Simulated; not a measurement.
## MoSi2P4 bilayer (AB) in a perpendicular field

Wanted: the out-of-plane response of the MoSi2P4 bilayer (AB). A positive field points along +c.

Calculated with an electronic-structure code; plane-wave DFT, PBEsol-D3(BJ), built-in PAW, in the first sound run; inputs show where later runs differ.

## 1. The structure

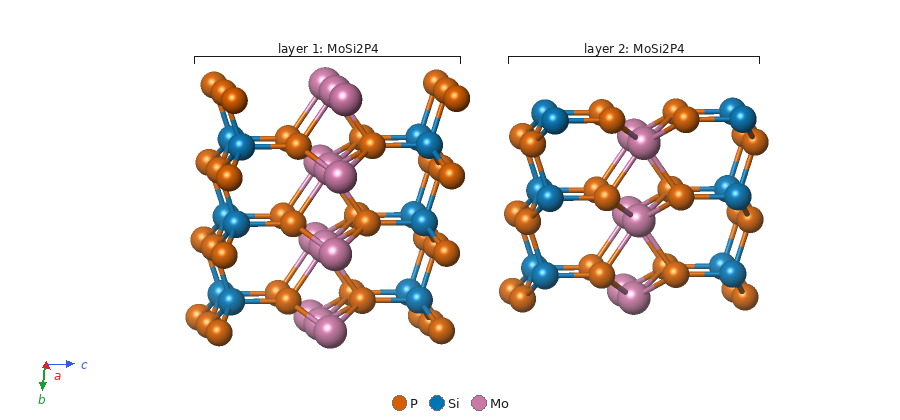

The cell as given, from the side, with the c axis across the page (phosphorus orange, silicon blue, molybdenum pink). 2×3×1 cells are drawn. Bonds to atoms that aren't drawn are left out. Some periodic images of atoms are drawn too.

The cell holds 14 atoms: 8 P, 4 Si and 2 Mo. Its edges and angles: a = 3.480 Å, b = 3.480 Å, c = 70.427 Å, α = 90.0°, β = 90.0°, γ = 120.0°. Regions: layer 1: MoSi2P4, 7 atoms (4 P, 2 Si and 1 Mo); layer 2: MoSi2P4, 7 atoms (4 P, 2 Si and 1 Mo). Vacuum lies along c.

## 2. Relaxation

The starting cell is a guess, so the in-plane lattice and the atoms are relaxed first, with the slab cut off from its images along the normal.

Input file input.yaml:

```yaml
crystal:
  lattice:
    - [3.48, 0.0, 0.0]
    - [-1.74, 3.0137684052, 0.0]
    - [0.0, 0.0, 70.4274456885]
  atoms:
    - { symbol: P, position: [0.0, 0.0, 0.3599449015] }
    - { symbol: Si, position: [0.3333333333, 0.6666666667, 0.3690952794] }
    - { symbol: P, position: [0.3333333333, 0.6666666667, 0.3990551903] }
    - { symbol: Mo, position: [0.0, 0.0, 0.4186132428] }
    - { symbol: P, position: [0.3333333333, 0.6666666667, 0.4381712953] }
    - { symbol: Si, position: [0.3333333333, 0.6666666667, 0.4681312063] }
    - { symbol: P, position: [0.0, 0.0, 0.4772815841] }
    - { symbol: P, position: [0.3333333333, 0.6666666667, 0.5227184159] }
    - { symbol: Si, position: [0.6666666667, 0.3333333333, 0.5318687937] }
    - { symbol: P, position: [0.6666666667, 0.3333333333, 0.5618287047] }
    - { symbol: Mo, position: [0.3333333333, 0.6666666667, 0.5813867572] }
    - { symbol: P, position: [0.6666666667, 0.3333333333, 0.6009448097] }
    - { symbol: Si, position: [0.6666666667, 0.3333333333, 0.6309047206] }
    - { symbol: P, position: [0.3333333333, 0.6666666667, 0.6400550985] }
  periodic: [true, true, false]
kpoints:
  mp_grid: { grid: [12, 12, 1] }
hamiltonian:
  xc: pbesol
  dispersion: d3bj
scf:
  occupations: { method: fermi_dirac, width: 0.05 }
  convergence: { dr2_threshold: 1.0e-09 }
relax:
  f_tol: 0.004
  max_steps: 90
  cell: {}
output:
  write_potential: true
  write_density: true
  volumetric_format: npy
```

On the command line:

```sh
$ dft run input.yaml --threads 8 --pin off --max-ram 12288MiB --backend cpu --events-out ev --progress --plain --runs-dir out
```

Numbers of over 12 decimals in the logs are rounded to 6 here.

The log of the run:

```text
Warning: relax.cell: scf.convergence.dr2_threshold = 1e-9 eV is looser than the 1.58421035283e-10 eV advised for a relaxation that steers and ends on the stress (1e-10 eV for each atom of the cell: 14, times the square of relax.cell.stress_2d_tol = 0.05 N/m over 29.7 Å (the atoms' height at the walk's start and 5 Å past either face), 1.682e-2 GPa, over a crystal's default 0.05). What an SCF threshold leaves in a stress goes as its square root, and in the free energy as the threshold itself, and one threshold admits the most on a small cell: [figures from the program's tests cut] Set scf.convergence.dr2_threshold to 1.58421035283e-10 eV or tighter. [rest of the remark cut]
Engine: dft, x86_64-unknown-linux-gnu
Pseudopotentials: kind: paw
Pseudopotential: P, paw, valence charge 5, recommended cutoff 420 eV (normal), P.paw
Pseudopotential: Si, paw, valence charge 4, recommended cutoff 420 eV (normal), Si.paw
Pseudopotential: Mo, paw, valence charge 14, recommended cutoff 420 eV (normal), Mo.paw
Functional definition: PBEsol
  exchange = pbesol_x
  correlation = pbesol_c
Crystal: 14 atoms, lattice volume = 738.637 Å³
Basis set: ecut = 420 eV, 14401 PW (Γ), exchange–correlation on 48×48×960 points (8 copies of the dense FFT grid, shifted against one another)
Bands: 56, of which v1, the nominal top of the filled ones, is band 42 counted from 1 (41 counted from 0)
Symmetry: 6 space group operations
Space group: P3m1 (ITA 156), of the structure as read, at distance tolerance 9.0e-5 Å
k-points: 19 of 144 (time reversal used)
Non-local potential: P, projectors of the file, l = 0: 2, l = 1: 2, l = 2: 2
Non-local potential: Si, projectors of the file, l = 0: 2, l = 1: 2, l = 2: 2
Non-local potential: Mo, projectors of the file, l = 0: 3, l = 1: 2, l = 2: 2, l = 3: 1
PAW form: soft (Blöchl's): semilocal exchange-correlation on the pseudo side does not see the compensation charge
PAW frozen core: P, regenerated for the run's functional, and the local potential with it (the file was generated under x = pbe(κ = 0.804, μ = 0.219515), c = pbe(β = 0.066725))
PAW frozen core: Si, regenerated for the run's functional, and the local potential with it (the file was generated under x = pbe(κ = 0.804, μ = 0.219515), c = pbe(β = 0.066725))
PAW frozen core: Mo, regenerated for the run's functional, and the local potential with it (the file was generated under x = pbe(κ = 0.804, μ = 0.219515), c = pbe(β = 0.066725))
PAW one-centre angular grid: P, 110 points (default); XC on 64 Gauss nodes
PAW one-centre angular grid: Si, 110 points (default); XC on 64 Gauss nodes
PAW one-centre angular grid: Mo, 590 points (default); XC on 64 Gauss nodes
Initial density: superposition of atomic densities (neutral atoms: chi_scale 0, normalization atom), corrected by the library's trained network
Initial wavefunctions: pseudopotential atomic-orbital guess
Functional: x = pbesol(κ = 0.804, μ = 0.123457), c = pbesol(β = 0.046)
SCF iter   1: F=—  HF=-18207.096350 eV  |F-HF|=—  |Δ(HF+E_count)|=         —  Δρ=5.78e-3  dr2=2.35e0  ethr=1.77e-3  ⟨swp⟩=15.3  Hψ=8653  notcnv=0  defer=18
preconditioner: auto → LDOS  [metal: Δε(μ)=0.066 eV  Ē_g=8.191 eV  σ=0.050 eV  W_gap=0.31  n_scr=42 (ndim 8)  ℏωp=11.3 eV  f_vac=0.662  D(μ)=0.85/eV (n_scr^D=10)  β→1.0]
SCF iter   2: F=—  HF=-18211.707291 eV  |F-HF|=—  |Δ(HF+E_count)|=    4.61e0  Δρ=2.83e-2  dr2=1.54e2  ethr=1.77e-3  ⟨swp⟩=6.9  Hψ=2827  notcnv=0  defer=102  recentre
SCF iter   3: F=—  HF=-18206.968914 eV  |F-HF|=—  |Δ(HF+E_count)|=    4.74e0  Δρ=3.72e-3  dr2=1.07e0  ethr=1.77e-3  ⟨swp⟩=5.9  Hψ=2934  notcnv=0  defer=90
SCF iter   4: F=—  HF=-18206.858445 eV  |F-HF|=—  |Δ(HF+E_count)|=   1.10e-1  Δρ=1.53e-3  dr2=1.12e-1  ethr=1.27e-3  ⟨swp⟩=4.4  Hψ=1711  notcnv=0  defer=67
SCF iter   5: F=—  HF=-18206.852971 eV  |F-HF|=—  |Δ(HF+E_count)|=   5.47e-3  Δρ=6.79e-4  dr2=2.15e-2  ethr=1.34e-4  ⟨swp⟩=3.4  Hψ=2124  notcnv=0  defer=78
SCF iter   6: F=—  HF=-18206.850475 eV  |F-HF|=—  |Δ(HF+E_count)|=   2.50e-3  Δρ=3.85e-4  dr2=1.64e-3  ethr=2.56e-5  ⟨swp⟩=2.6  Hψ=1746  notcnv=0  defer=78
SCF iter   7: F=—  HF=-18206.850572 eV  |F-HF|=—  |Δ(HF+E_count)|=   9.68e-5  Δρ=2.62e-4  dr2=1.36e-3  ethr=1.96e-6  ⟨swp⟩=3.5  Hψ=2260  notcnv=0  defer=78
SCF iter   8: F=—  HF=-18206.850381 eV  |F-HF|=—  |Δ(HF+E_count)|=   1.90e-4  Δρ=4.90e-5  dr2=3.00e-5  ethr=1.62e-6  ⟨swp⟩=2.6  Hψ=1566  notcnv=0  defer=78
SCF iter   9: F=—  HF=-18206.850457 eV  |F-HF|=—  |Δ(HF+E_count)|=   7.58e-5  Δρ=2.31e-5  dr2=5.26e-6  ethr=3.57e-8  ⟨swp⟩=3.1  Hψ=2309  notcnv=0  defer=78
SCF iter  10: F=—  HF=-18206.850579 eV  |F-HF|=—  |Δ(HF+E_count)|=   1.22e-4  Δρ=7.82e-6  dr2=1.42e-6  ethr=6.26e-9  ⟨swp⟩=3.3  Hψ=2147  notcnv=0  defer=78
SCF iter  11: F=—  HF=-18206.850579 eV  |F-HF|=—  |Δ(HF+E_count)|=   1.89e-7  Δρ=4.17e-6  dr2=5.34e-7  ethr=1.69e-9  ⟨swp⟩=2.9  Hψ=1858  notcnv=0  defer=78
SCF iter  12: F=—  HF=-18206.850579 eV  |F-HF|=—  |Δ(HF+E_count)|=   2.79e-8  Δρ=1.62e-6  dr2=2.81e-8  ethr=6.36e-10  ⟨swp⟩=2.9  Hψ=1780  notcnv=0  defer=78
SCF iter  13: F=—  HF=-18206.850579 eV  |F-HF|=—  |Δ(HF+E_count)|=   2.87e-8  Δρ=8.11e-7  dr2=1.04e-8  ethr=3.35e-11  ⟨swp⟩=3.3  Hψ=2336  notcnv=0  defer=78
SCF iter  14: F=—  HF=-18206.850579 eV  |F-HF|=—  |Δ(HF+E_count)|=   4.17e-9  Δρ=3.11e-7  dr2=1.24e-9  ethr=1.23e-11  ⟨swp⟩=2.5  Hψ=1741  notcnv=0  defer=78
SCF iter  15: F=-18206.850579 eV  HF=-18206.850579 eV  |F-HF|=2.10e-9  |Δ(HF+E_count)|=   2.25e-9  Δρ=1.30e-7  dr2=2.70e-10  ethr=1.19e-12  ⟨swp⟩=11.9  Hψ=8376  notcnv=0
SCF 1 converged in 15 iterations: F = -18206.850579 eV  dr2 = 2.70e-10
  greatest PAW one-centre occupation: 0.999 electrons in one spin orbital (limit 2), on the Mo atom at site 3 (counted from 0), in its partial waves of l = 0
relax step   1: F+E_penalty+E_count = -18206.85057898 eV  Δ(F+E_penalty+E_count) = +0.000e0 eV  max|allowed force component| = 3.366e0 eV/Å  Δτ_max = 0.0000 Å  P = +11.562 N/m  Ω = 738.637 Å³  fix = [c, alpha, beta]  reactions: c +0.000 N/m  (15 SCF iters, accepted)
Crystal: 14 atoms, lattice volume = 735.642 Å³
Basis set: ecut = 420 eV, 14329 PW (Γ), exchange–correlation on 48×48×960 points (8 copies of the dense FFT grid, shifted against one another)
Initial density: handed on by an earlier stage of this run
Initial wavefunctions: those handed on with the density
iter 1 solved again at ethr=4.28e-4 eV; its pass at ethr=3.10e-3 eV (dr2=3.60e-1 eV) is discarded
SCF iter   1: F=—  HF=-18209.161439 eV  |F-HF|=—  |Δ(HF+E_count)|=         —  Δρ=5.16e-3  dr2=3.42e-1  ethr=4.28e-4  ⟨swp⟩=3.4  Hψ=8352  notcnv=0
[...]
relax step   6: F+E_penalty+E_count = -18210.37620202 eV  Δ(F+E_penalty+E_count) = -2.681e-2 eV  max|allowed force component| = 7.256e-2 eV/Å  Δτ_max = 0.1285 Å  P = +0.113 N/m  Ω = 696.551 Å³  energy of the carried Pulay correction = +2.917e-3 eV  fix = [c, alpha, beta]  reactions: c +0.000 N/m  (16 SCF iters, accepted)
[...]
relax step   7: F+E_penalty+E_count = -18210.37704217 eV  Δ(F+E_penalty+E_count) = -8.401e-4 eV  max|allowed force component| = 1.380e-1 eV/Å  Δτ_max = 0.0538 Å  P = +0.223 N/m  Ω = 697.274 Å³  energy of the carried Pulay correction = +2.866e-3 eV  fix = [c, alpha, beta]  reactions: c +0.000 N/m  (14 SCF iters, accepted)
[...]
relax step   8: F+E_penalty+E_count = -18210.37881488 eV  Δ(F+E_penalty+E_count) = -1.773e-3 eV  max|allowed force component| = 2.547e-3 eV/Å  Δτ_max = 0.0119 Å  P = +0.003 N/m  Ω = 696.860 Å³  energy of the carried Pulay correction = +2.895e-3 eV  fix = [c, alpha, beta]  reactions: c +0.000 N/m  (11 SCF iters, accepted)
Initial wavefunctions: pseudopotential atomic-orbital guess (no wavefunctions were taken with the density)
iter 1 solved again at ethr=2.21e-7 eV; its pass at ethr=3.10e-3 eV (dr2=1.85e-4 eV) is discarded
SCF iter   1: F=—  HF=-18210.377091 eV  |F-HF|=—  |Δ(HF+E_count)|=         —  Δρ=3.23e-5  dr2=8.09e-7  ethr=2.21e-7  ⟨swp⟩=6.8  Hψ=14347  notcnv=0
preconditioner: auto → Resta (q_TF=auto, 1.918 Å⁻¹)  ε∞=3.1  [insulator: Δε(μ)=0.713 eV  Ē_g=8.087 eV  σ=0.050 eV  W_gap=1.00  n_scr=42 (ndim 8)  ℏωp=11.6 eV  f_vac=0.638  D(μ)=0.00/eV (n_scr^D=0)  ε∞_Penn≈3.1  vacuum switching on, ρ_ref=4.7e-3 e/Å³]
SCF iter   2: F=—  HF=-18210.376874 eV  |F-HF|=—  |Δ(HF+E_count)|=   2.17e-4  Δρ=1.64e-5  dr2=2.20e-7  ethr=9.64e-10  ⟨swp⟩=3.5  Hψ=2661  notcnv=0
SCF iter   3: F=—  HF=-18210.376875 eV  |F-HF|=—  |Δ(HF+E_count)|=   7.13e-7  Δρ=4.89e-6  dr2=4.36e-7  ethr=2.62e-10  ⟨swp⟩=3.0  Hψ=2177  notcnv=0
SCF iter   4: F=—  HF=-18210.376875 eV  |F-HF|=—  |Δ(HF+E_count)|=   4.38e-8  Δρ=9.82e-7  dr2=2.05e-8  ethr=2.62e-10  ⟨swp⟩=3.1  Hψ=1945  notcnv=0
SCF iter   5: F=—  HF=-18210.376875 eV  |F-HF|=—  |Δ(HF+E_count)|=  4.40e-10  Δρ=5.30e-7  dr2=1.11e-9  ethr=2.44e-11  ⟨swp⟩=2.7  Hψ=1896  notcnv=0
SCF iter   6: F=—  HF=-18210.376875 eV  |F-HF|=—  |Δ(HF+E_count)|=  8.62e-10  Δρ=2.09e-7  dr2=1.97e-9  ethr=1.19e-12  ⟨swp⟩=18.5  Hψ=9770  notcnv=0
SCF iter   7: F=-18210.376875 eV  HF=-18210.376875 eV  |F-HF|=4.66e-10  |Δ(HF+E_count)|=  4.18e-10  Δρ=8.81e-8  dr2=1.44e-10  ethr=1.19e-12  ⟨swp⟩=8.7  Hψ=7092  notcnv=0
SCF 9 converged in 7 iterations: F = -18210.376875 eV  dr2 = 1.44e-10
relax step   9: F+E_penalty+E_count = -18210.37687469 eV  Δ(F+E_penalty+E_count) = +1.940e-3 eV  max|allowed force component| = 2.548e-3 eV/Å  Δτ_max = 0.0000 Å  P = -0.036 N/m  Ω = 696.860 Å³  fix = [c, alpha, beta]  reactions: c -0.000 N/m  stress off target by 3.61e-2 N/m on what of the cell is left free  SCF on the basis re-selected at this cell (its energy is not comparable with the rows above)  (7 SCF iters)
basis re-selected at this cell: Δ(F+E_penalty+E_count) = +1.940e-3 eV, ΔP = -0.039 N/m vs the last step (what re-selecting the basis moved, of the pressure what is left beyond the Pulay correction that the steps carried, after the strain that the cell walked since its last selection, with what the two solves' SCF thresholds leave and, on support functions, any second-order correction that the steps lacked; it is no m [...]
WARN: The output density's exchange-correlation potential varies sharply where the density is thin. Do not read a vacuum level from v_tot or v_xc, or from such a field of the output density. On a cell that repeats whose density bears no net charge and no dipole along the vacuum's axis use v_es (v_loc + v_h of the components); under efield.dipole_correction with no amplitude use v_es + v_field, which holds any externa [...]
SCF converged after 7 iterations
Free energy (F): -18210.376875 eV
Harris-Foulkes:  -18210.376875 eV  (|F-HF|=4.66e-10)
Internal energy: -18210.376848 eV  (E = F + TS)
E sigma→0 (E₀):  -18210.376861 eV
Entropy (-TS):   -0.000027 eV (-0.002 meV/atom)
Fermi energy:    -4.814323 eV
--- Per-component energies (eV) ---
  E_band       = -1466.775268
  E_kinetic    = 1626.062231
  E_local      = -638263.034867  (includes V_loc(G=0)·N_el)
  E_nonlocal   = 667.295176
  E_hartree    = 318003.051781
  E_xc         = -1080.293267
  E_vxc        = -1141.091573  (∫ρ·V_xc dr)
  E_paw        = -12717.434672  (= ΣΔE_a)
  E_vpaw       = -362.110997  (= ΣTr[D̂ρ^β])
  E_aug_tail   = 0.000126  (compensation charges beyond the density's cutoff)
  E_ewald      = 313557.734628
  E_disp       = -4.671595  (pairwise vdW)
  E_core_change = 0.913610  (= ΣΔE_core)
  E_smearing   = -0.000027  (= −TS)
  E_closure    = -0.000000  (closes the sum)
  Σ components = -18210.376875   (vs F -18210.376875, Δ=0.00e0)
--- Forces (eV/Å), atoms counted from 1 ---
  atom   1  P      0.00000000    -0.00000000    -0.00143567
  atom   2  Si     0.00000000     0.00000000    -0.00062363
  atom   3  P     -0.00000000    -0.00000000     0.00053079
  atom   4  Mo     0.00000000    -0.00000000     0.00008706
  atom   5  P      0.00000000    -0.00000000    -0.00001914
  atom   6  Si     0.00000000     0.00000000     0.00131203
  atom   7  P      0.00000000    -0.00000000     0.00110824
  atom   8  P      0.00000000    -0.00000000    -0.00031107
  atom   9  Si     0.00000000     0.00000000    -0.00138020
  atom  10  P      0.00000000    -0.00000000     0.00076992
  atom  11  Mo     0.00000000    -0.00000000    -0.00254735
  atom  12  P      0.00000000    -0.00000000     0.00037354
  atom  13  Si     0.00000000     0.00000000     0.00060809
  atom  14  P      0.00000000    -0.00000000     0.00152999
  max |Σ_I F_I| component: 2.59e-6 eV/Å
--- 2D stress c σ (N/m, compression-positive) ---
       -0.036111      -0.000000       0.000000
       -0.000000      -0.036111       0.000000
        0.000000       0.000000      -0.000000
  P = ½ c Tr σ = -0.0361 N/m
--- Band table (eV; the first three rows and the last of 19) ---
  k-point 0: bands = [... 38 lower, -5.8598, -5.8598, -5.8542, -5.1545, -2.5882, -2.5882, -2.5354, -2.5354, ... 10 higher]
  k-point 1: bands = [... 38 lower, -6.0652, -6.0631, -5.8064, -5.2506, -2.8331, -2.7763, -2.6162, -2.5180, ... 10 higher]
  k-point 2: bands = [... 38 lower, -6.4575, -6.1545, -5.9400, -5.6228, -3.3163, -3.2137, -3.1725, -2.8983, ... 10 higher]
  k-point 18: bands = [... 38 lower, -6.3636, -6.3050, -5.5091, -5.4395, -4.4420, -4.4024, -4.2281, -3.9615, ... 10 higher]
  the weakly bound empty levels are not read free of the cell's end (no_gap_told)
--- Relaxed structure (8 steps of the walk, 8 accepted, 1 SCFs on fresh bases) ---
  F+E_penalty+E_count = -18210.37687469 eV   max|allowed force component| = 2.548e-3 eV/Å   (the final SCF, on the basis selected at the relaxed cell)
  cell:  # Å, volume = 696.8604 Å³
    - [3.380155, -3.695012976173108e-18, 0]
    - [-1.690077, 2.927300, 0]
    - [0, 0, 70.4274456885]
  atoms:
    - { symbol: P, position: [5.22884973075653e-17, -7.552537548908458e-19, 0.346600] }
    - { symbol: Si, position: [0.333333, 0.666667, 0.361576] }
    - { symbol: P, position: [0.333333, 0.666667, 0.393221] }
    - { symbol: Mo, position: [4.611402264356664e-17, -7.552537548908441e-19, 0.413513] }
    - { symbol: P, position: [0.333333, 0.666667, 0.433819] }
    - { symbol: Si, position: [0.333333, 0.666667, 0.465397] }
    - { symbol: P, position: [3.9960146706114e-17, -7.552537548908423e-19, 0.480398] }
    - { symbol: P, position: [0.333333, 0.666667, 0.519651] }
    - { symbol: Si, position: [0.666667, 0.333333, 0.534601] }
    - { symbol: P, position: [0.666667, 0.333333, 0.566194] }
    - { symbol: Mo, position: [0.333333, 0.666667, 0.586473] }
    - { symbol: P, position: [0.666667, 0.333333, 0.606764] }
    - { symbol: Si, position: [0.666667, 0.333333, 0.638408] }
    - { symbol: P, position: [0.333333, 0.666667, 0.653384] }
```

Run time: 2.1 min. Hardware: 8 threads of AMD EPYC 7B13 (Zen 3), shared host; peak memory 2.2 GiB.

Step by step:

```
step  energy less that of the first step (eV)  largest force component (eV/Å)  volume (Å³)
   1                                   0.0000                          3.3659       738.64
   2                                  -2.2396                          1.9392       735.64
   3                                  -3.1005                          0.6993       722.11
   4                                  -3.3857                          0.1457       707.04
   5                                  -3.4988                          0.1224       698.77
   6                                  -3.5256                          0.0726       696.55
   7                                  -3.5265                          0.1380       697.27
   8                                  -3.5282                          0.0025       696.86
  9*                                  -3.5263                          0.0025       696.86
```

Relaxation steps marked * repeat the geometry before them on a plane-wave basis chosen anew for their cell, so energy and pressure can jump there.

The run keeps the 6 symmetry operations that it works with, so distortions that break them were not tested.

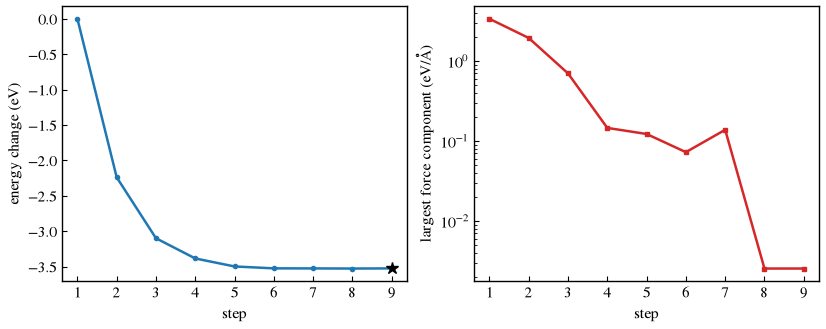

Energy and largest force along the relaxation. Stars mark steps on a basis chosen anew.

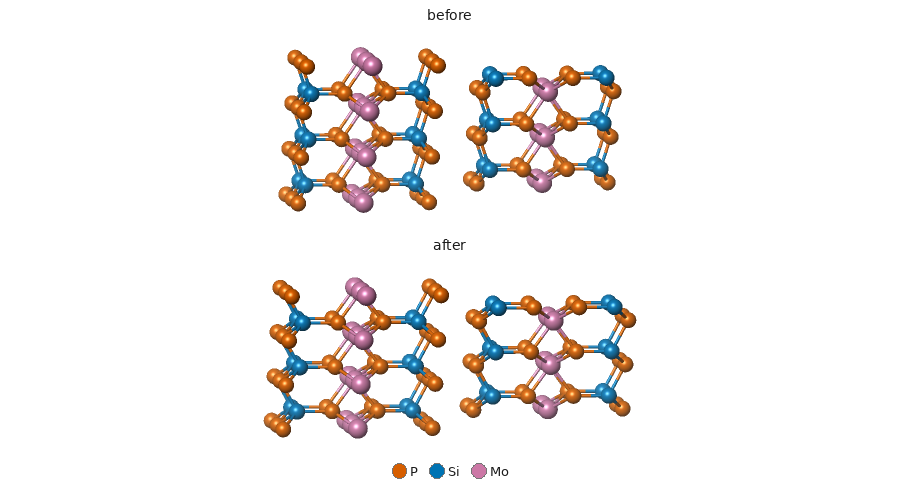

The structure before and after the relaxation, drawn at the same scale. Bonds to atoms that aren't drawn are left out.

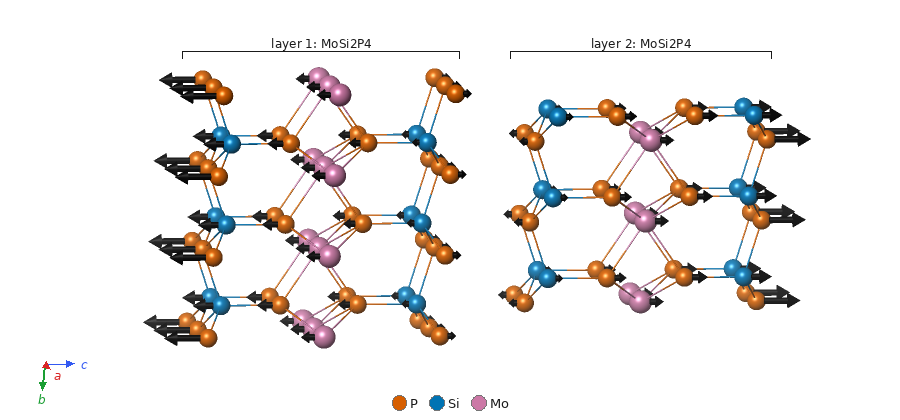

Displacements in the relaxation, exaggerated, measured against the changing cell; the longest in the cell stands for 0.94 Å. Bonds to atoms that aren't drawn are left out. 2×3×1 cells are drawn. Some periodic images of atoms are drawn too.

```csv
cell as run,before,after,change
a (Å),3.480,3.380,-2.9 %
b (Å),3.480,3.380,-2.9 %
```

The atoms that moved most (Å, along periodic axes as changes of fractional coordinates times the final cell, across vacuum about the mean position):

```
atom     dx     dy      dz  length
  P1  0.000  0.000  -0.940   0.940
 P14  0.000  0.000   0.939   0.939
 Si2  0.000  0.000  -0.530   0.530
Si13  0.000  0.000   0.528   0.528
  P3  0.000  0.000  -0.411   0.411
 P12  0.000  0.000   0.410   0.410
 Mo4  0.000  0.000  -0.359   0.359
Mo11  0.000  0.000   0.358   0.358
```

The lattice constant a goes from 3.480 to 3.380 Å.

[end of part 1 of 4]

[Logs are printed without paths, hosts, clocks, repeated set-up lines and the standing remarks that a program may print on its own settings, such as how far it seeks lower states.]

[Hosts, paths, dates, database ids (printed as entryN), source tags and the programs' standing remarks are cut or masked in the printed files.]

[Maps of the electrostatic potential energy from the program leave out the sawtooth potential of an applied field or a dipole correction, so their vacuum need not be flat; planar profiles and work functions include it.]
